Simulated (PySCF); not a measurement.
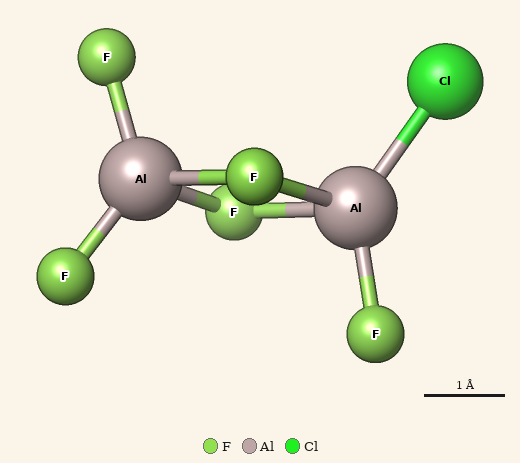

Figure 1. The starting structure (ball-and-stick view, seen at a tilt). Sticks mark near contacts. Bond lengths as drawn: Al–Cl 2.01 Å and Al–F 1.59 to 1.86 Å.

# Run report: Al2ClF5, geometry relaxation

Al2ClF5, SMILES [F][Al-]1([F])[F+][Al-]([F])([Cl])[F+]1, computed with PBE0-D3(BJ)/def2-SVP geometry optimisation, gas phase (PySCF 2.14.0).

Input file
```
{"job": {"xc": "PBE0", "basis": "def2-SVP", "d3": "d3bj", "grid": 2, "kind": "geom", "shake": 0.01}, "charge": 0, "multiplicity": 1}
F     -1.332072     0.892151    -2.020436
Al    -0.031593     0.285324    -1.333557
F      1.374178    -0.085260    -2.040387
F      0.365222     1.110926     0.198825
Al    -0.025283    -0.285896     1.360684
F     -1.506151     0.158858     1.908220
Cl     1.647401    -1.060490     2.154784
F     -0.445625    -1.044166    -0.256034
```

The first line tells a small driver script what to run in PySCF; the rest is the geometry in Å.

Launched with:
```bash
OMP_NUM_THREADS=1 python <driver script> task.json out
```

Log
```
step   0  E = -1443.24469310  max force = 0.032310
step   1  E = -1443.25285292  max force = 0.004729
step   2  E = -1443.25301798  max force = 0.001620
step   3  E = -1443.25306736  max force = 0.000701
step   4  E = -1443.25307799  max force = 0.000482
step   5  E = -1443.25309365  max force = 0.000765
step   6  E = -1443.25310595  max force = 0.001722
step   7  E = -1443.25280211  max force = 0.004814
step   8  E = -1443.25306402  max force = 0.002903
step   9  E = -1443.25313441  max force = 0.002353
step  10  E = -1443.25324693  max force = 0.001613
step  11  E = -1443.25324860  max force = 0.002473
step  12  E = -1443.25326401  max force = 0.001500
step  13  E = -1443.25327968  max force = 0.000639
step  14  E = -1443.25328296  max force = 0.000436
optimisation converged
```

Trajectory as extended XYZ (Å, eV, eV/Å), 15 frames, from step=0 to step=14
```
8
Properties=species:S:1:pos:R:3:forces:R:3 step=0 energy=-39272.68846
F    -1.3321    0.8921   -2.0204   -1.6615   0.8144  -0.9956
Al   -0.0316    0.2853   -1.3336    0.9116  -0.1411   0.7120
F     1.3742   -0.0853   -2.0404    0.9463  -0.2116  -0.6894
F     0.3652    1.1109    0.1988    0.0949  -0.1274   0.5283
Al   -0.0253   -0.2859    1.3607   -0.9429   0.8868  -1.3367
F    -1.5062    0.1589    1.9082   -0.1700  -0.0670   0.5661
Cl    1.6474   -1.0605    2.1548    0.8843  -0.4785   0.6367
F    -0.4456   -1.0442   -0.2560   -0.0627  -0.6755   0.5786
8
Properties=species:S:1:pos:R:3:forces:R:3 step=1 energy=-39272.91050
F    -1.3388    0.9103   -2.1210    0.0544  -0.0128   0.0463
Al   -0.0064    0.2802   -1.3898    0.1009  -0.1482   0.0663
F     1.4062   -0.0770   -2.1612   -0.1369   0.0437   0.0438
F     0.3519    1.0839    0.2002    0.0512   0.2432  -0.1962
Al   -0.0627   -0.2464    1.3447   -0.1693  -0.1230   0.0866
F    -1.4808    0.1281    2.1038    0.1152  -0.0456  -0.0007
Cl    1.6218   -1.0454    2.2356   -0.0139  -0.0112   0.0430
F    -0.4448   -1.0622   -0.2399   -0.0017   0.0539  -0.0889
8
Properties=species:S:1:pos:R:3:forces:R:3 step=2 energy=-39272.91500
F    -1.3341    0.9084   -2.1222    0.0057   0.0010   0.0236
Al   -0.0046    0.2773   -1.3898    0.0643  -0.0809   0.0640
F     1.4038   -0.0801   -2.1623   -0.0439   0.0102  -0.0023
F     0.3548    1.0934    0.1918   -0.0079   0.0802  -0.0833
Al   -0.0658   -0.2443    1.3437   -0.0514  -0.0584   0.0026
F    -1.4768    0.1238    2.1134    0.0444  -0.0120   0.0069
Cl    1.6153   -1.0461    2.2391   -0.0105  -0.0045   0.0269
F    -0.4463   -1.0608   -0.2414   -0.0007   0.0645  -0.0384
8
Properties=species:S:1:pos:R:3:forces:R:3 step=3 energy=-39272.91634
F    -1.3318    0.9070   -2.1205   -0.0178   0.0065   0.0077
Al   -0.0027    0.2742   -1.3900    0.0360  -0.0175   0.0278
F     1.4012   -0.0851   -2.1662    0.0046  -0.0087  -0.0234
F     0.3561    1.0990    0.1848   -0.0264  -0.0095  -0.0032
Al   -0.0672   -0.2429    1.3423    0.0220  -0.0066  -0.0316
F    -1.4715    0.1247    2.1211   -0.0038   0.0069   0.0111
Cl    1.6099   -1.0472    2.2434   -0.0074  -0.0012   0.0109
F    -0.4477   -1.0581   -0.2426   -0.0073   0.0302   0.0006
8
Properties=species:S:1:pos:R:3:forces:R:3 step=4 energy=-39272.91663
F    -1.3331    0.9067   -2.1175   -0.0145   0.0049   0.0053
Al   -0.0026    0.2726   -1.3904    0.0244   0.0021   0.0027
F     1.3980   -0.0897   -2.1711    0.0033  -0.0092  -0.0191
F     0.3573    1.0997    0.1820   -0.0170  -0.0195   0.0137
Al   -0.0659   -0.2419    1.3418    0.0242   0.0089  -0.0248
F    -1.4674    0.1287    2.1241   -0.0073   0.0082   0.0082
Cl    1.6091   -1.0479    2.2454   -0.0049  -0.0011   0.0046
F    -0.4490   -1.0565   -0.2420   -0.0083   0.0057   0.0093
8
Properties=species:S:1:pos:R:3:forces:R:3 step=5 energy=-39272.91706
F    -1.3402    0.9067   -2.1075   -0.0012   0.0003   0.0037
Al   -0.0050    0.2683   -1.3919   -0.0033   0.0272  -0.0394
F     1.3857   -0.1031   -2.1865   -0.0102  -0.0057  -0.0038
F     0.3622    1.0992    0.1757    0.0122  -0.0203   0.0279
Al   -0.0597   -0.2384    1.3414    0.0071   0.0278   0.0001
F    -1.4545    0.1415    2.1315   -0.0018   0.0074   0.0004
Cl    1.6111   -1.0495    2.2481    0.0018  -0.0016  -0.0064
F    -0.4532   -1.0532   -0.2385   -0.0046  -0.0353   0.0174
8
Properties=species:S:1:pos:R:3:forces:R:3 step=6 energy=-39272.91739
F    -1.3606    0.9080   -2.0836    0.0195  -0.0074   0.0017
Al   -0.0152    0.2598   -1.3948   -0.0564   0.0566  -0.0885
F     1.3520   -0.1312   -2.2209   -0.0311   0.0040   0.0243
F     0.3755    1.0966    0.1626    0.0619  -0.0158   0.0359
Al   -0.0428   -0.2306    1.3413   -0.0268   0.0484   0.0407
F    -1.4228    0.1695    2.1481    0.0121   0.0039  -0.0138
Cl    1.6225   -1.0523    2.2481    0.0145  -0.0035  -0.0237
F    -0.4623   -1.0482   -0.2286    0.0064  -0.0863   0.0234
8
Properties=species:S:1:pos:R:3:forces:R:3 step=7 energy=-39272.90912
F    -1.4425    0.9180   -1.9857    0.0728  -0.0286  -0.0264
Al   -0.0641    0.2310   -1.4031   -0.2476   0.1438  -0.2010
F     1.2064   -0.2261   -2.3428   -0.0037   0.0411   0.1235
F     0.4263    1.0835    0.1137    0.2118   0.0022   0.0371
Al    0.0274   -0.2051    1.3393   -0.1266   0.1095   0.1715
F    -1.2929    0.2664    2.2073    0.0136  -0.0208  -0.0689
Cl    1.6800   -1.0640    2.2330    0.0472  -0.0127  -0.0754
F    -0.4942   -1.0321   -0.1894    0.0324  -0.2345   0.0396
8
Properties=species:S:1:pos:R:3:forces:R:3 step=8 energy=-39272.91625
F    -1.4042    0.9126   -2.0345    0.0476  -0.0204  -0.0062
Al   -0.0406    0.2457   -1.3991   -0.1478   0.0908  -0.1389
F     1.2797   -0.1779   -2.2837   -0.0367   0.0279   0.0805
F     0.4017    1.0899    0.1391    0.1360  -0.0022   0.0282
Al   -0.0068   -0.2176    1.3411   -0.0807   0.0697   0.1027
F    -1.3582    0.2180    2.1786    0.0267  -0.0090  -0.0406
Cl    1.6531   -1.0582    2.2395    0.0316  -0.0076  -0.0497
F    -0.4784   -1.0409   -0.2086    0.0232  -0.1493   0.0238
8
Properties=species:S:1:pos:R:3:forces:R:3 step=9 energy=-39272.91817
F    -1.4049    0.9140   -2.0378    0.0396  -0.0170  -0.0009
Al   -0.0425    0.2499   -1.3978   -0.1210   0.0569  -0.0893
F     1.2849   -0.1663   -2.2748   -0.0363   0.0219   0.0606
F     0.4006    1.0889    0.1444    0.1107   0.0099   0.0035
Al   -0.0081   -0.2205    1.3418   -0.0742   0.0407   0.0843
F    -1.3647    0.2089    2.1739    0.0306  -0.0068  -0.0281
Cl    1.6569   -1.0589    2.2328    0.0261  -0.0059  -0.0369
F    -0.4758   -1.0444   -0.2101    0.0245  -0.0997   0.0069
8
Properties=species:S:1:pos:R:3:forces:R:3 step=10 energy=-39272.92123
F    -1.4632    0.9262   -1.9909    0.0148  -0.0088   0.0005
Al   -0.0864    0.2543   -1.3946   -0.0830  -0.0380   0.0723
F     1.2182   -0.1600   -2.3033    0.0009   0.0098   0.0161
F     0.4247    1.0781    0.1392    0.0491   0.0516  -0.0827
Al    0.0302   -0.2214    1.3429   -0.0639  -0.0503   0.0486
F    -1.3121    0.2172    2.1923    0.0338  -0.0077  -0.0013
Cl    1.7165   -1.0705    2.1818    0.0164  -0.0016  -0.0076
F    -0.4816   -1.0524   -0.1949    0.0319   0.0449  -0.0459
8
Properties=species:S:1:pos:R:3:forces:R:3 step=11 energy=-39272.92127
F    -1.5223    0.9345   -1.9387   -0.0100   0.0019  -0.0103
Al   -0.1306    0.2548   -1.3904   -0.0403  -0.0622   0.1272
F     1.1450   -0.1612   -2.3368    0.0336  -0.0046  -0.0189
F     0.4466    1.0717    0.1242   -0.0066   0.0431  -0.0761
Al    0.0698   -0.2210    1.3414   -0.0177  -0.0729   0.0136
F    -1.2478    0.2291    2.2210    0.0104  -0.0047   0.0079
Cl    1.7742   -1.0812    2.1313    0.0101   0.0028   0.0061
F    -0.4886   -1.0550   -0.1797    0.0205   0.0966  -0.0495
8
Properties=species:S:1:pos:R:3:forces:R:3 step=12 energy=-39272.92169
F    -1.5353    0.9327   -1.9307   -0.0139   0.0006  -0.0100
Al   -0.1404    0.2550   -1.3884   -0.0086  -0.0348   0.0771
F     1.1327   -0.1577   -2.3405    0.0211  -0.0058  -0.0157
F     0.4463    1.0742    0.1199   -0.0243   0.0116  -0.0276
Al    0.0771   -0.2225    1.3409    0.0198  -0.0420  -0.0066
F    -1.2338    0.2250    2.2311   -0.0024  -0.0012   0.0053
Cl    1.7883   -1.0812    2.1184    0.0038   0.0062   0.0030
F    -0.4887   -1.0539   -0.1783    0.0045   0.0654  -0.0256
8
Properties=species:S:1:pos:R:3:forces:R:3 step=13 energy=-39272.92212
F    -1.5291    0.9294   -1.9393   -0.0055  -0.0052  -0.0057
Al   -0.1360    0.2545   -1.3878    0.0007   0.0085  -0.0032
F     1.1420   -0.1580   -2.3351   -0.0010   0.0003   0.0045
F     0.4405    1.0781    0.1199   -0.0142  -0.0121   0.0153
Al    0.0727   -0.2236    1.3409    0.0328   0.0011  -0.0074
F    -1.2382    0.2214    2.2323   -0.0058  -0.0016  -0.0001
Cl    1.7832   -1.0802    2.1225    0.0013   0.0077  -0.0061
F    -0.4889   -1.0501   -0.1810   -0.0084   0.0013   0.0026
8
Properties=species:S:1:pos:R:3:forces:R:3 step=14 energy=-39272.92221
F    -1.5272    0.9285   -1.9431   -0.0028  -0.0054  -0.0032
Al   -0.1348    0.2553   -1.3875   -0.0003   0.0079  -0.0074
F     1.1459   -0.1565   -2.3315   -0.0037   0.0018   0.0054
F     0.4382    1.0787    0.1216   -0.0099  -0.0050   0.0106
Al    0.0717   -0.2242    1.3411    0.0224   0.0015  -0.0049
F    -1.2409    0.2192    2.2309   -0.0008  -0.0031   0.0012
Cl    1.7826   -1.0798    2.1225    0.0027   0.0067  -0.0049
F    -0.4891   -1.0496   -0.1817   -0.0076  -0.0045   0.0031
```

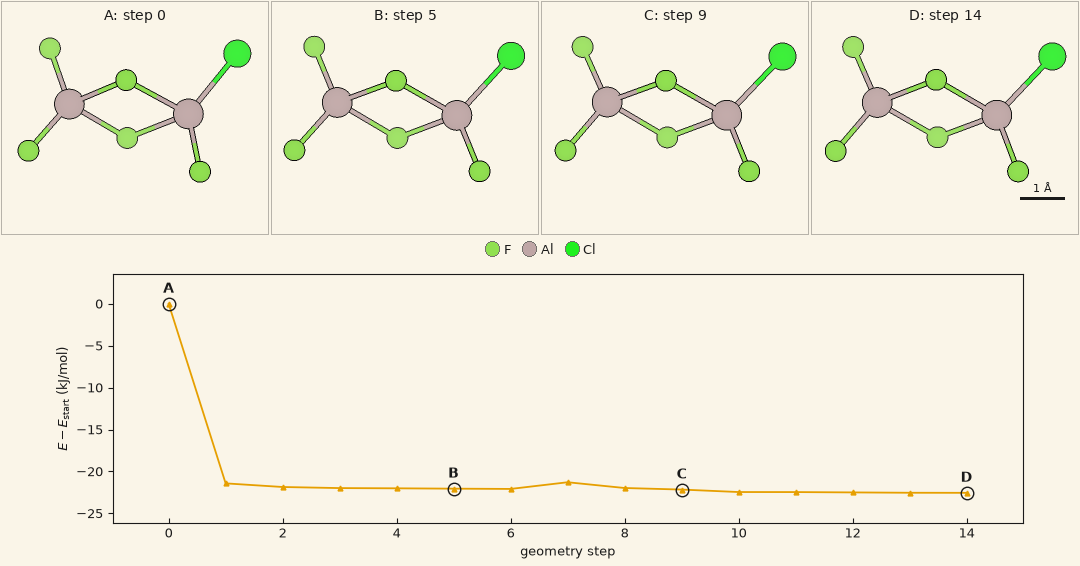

Figure 2. Frames of the relaxation (ball-and-stick view, seen at a tilt) above the curves, on which the letters mark them (steps are counted from 0).

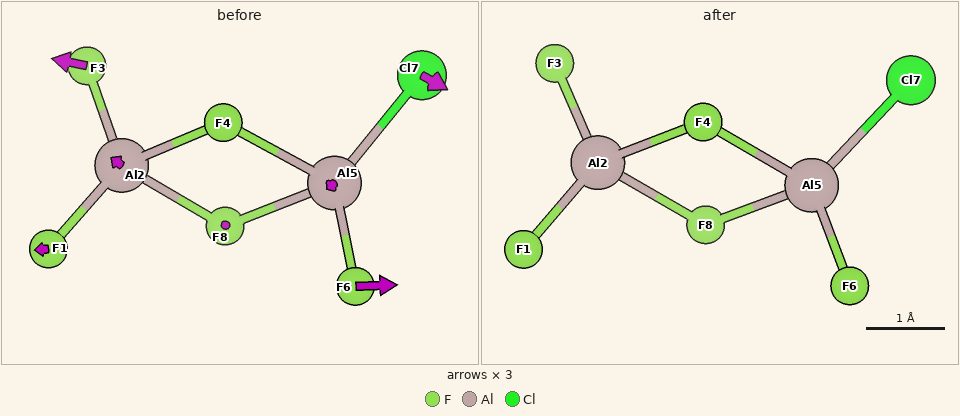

Figure 3. Before (left) and after (right) the relaxation, at one scale (ball-and-stick view, seen at a tilt). The pink arrows give the displacements, magnified 3 times. The energy falls by 22.6 kJ/mol in 14 geometry steps. Largest force component: 1.7 eV/Å at the start, 0.022 eV/Å at the end. The largest move after the best rigid fit is that of F6, 0.19 Å. By element the largest moves are F 0.19 Å, Cl 0.14 Å, Al 0.07 Å. Among the contacts that change: Al5–Cl7 2.007 → 2.066 Å, F1–Al2 1.591 → 1.643 Å, Al2–F8 1.761 → 1.812 Å, F4–Al5 1.858 → 1.822 Å. Among the angles that change: F6–Al5–Cl7 136.5° → 124.6°, F4–Al5–F6 101.2° → 109.2°, F6–Al5–F8 101.5° → 109.2°. (Atoms are counted from 1 in the order of the input.)

Summary

| quantity | value |
| --- | --- |
| outcome | converged |
| total energy | −1443.253283 hartree |
| dipole moment | 0.51 D |
| point group | Cs |
| hardware | 1 CPU thread, shared host |
| wall time | 2.4 min |
| peak memory | 0.62 GiB |

Hardware: one thread of Arm Neoverse V1. The machine was shared with other jobs.
